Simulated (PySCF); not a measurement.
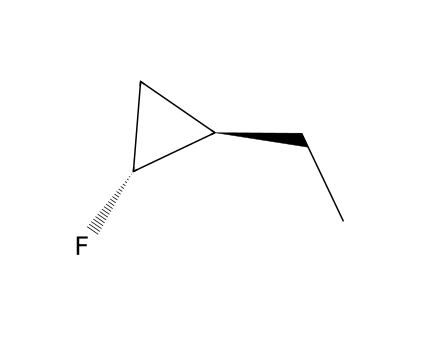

Source: calculation with PySCF.

Skeletal drawing of a molecule.

Question: Transcribe the drawing into SMILES.

Answer: CC[C@@H]1C[C@H]1F

Question: Give the formula, hydrogens included.

Answer: C5H9F.

Question: An optimisation with PBE0-D3(BJ)/def2-SVP gave a structure of which point group?

Answer: C1.

Time and hardware: the PBE0-D3(BJ)/def2-SVP geometry optimisation behind this (15 atoms in its input) needed 37 s of wall time on one thread (processor not recorded).
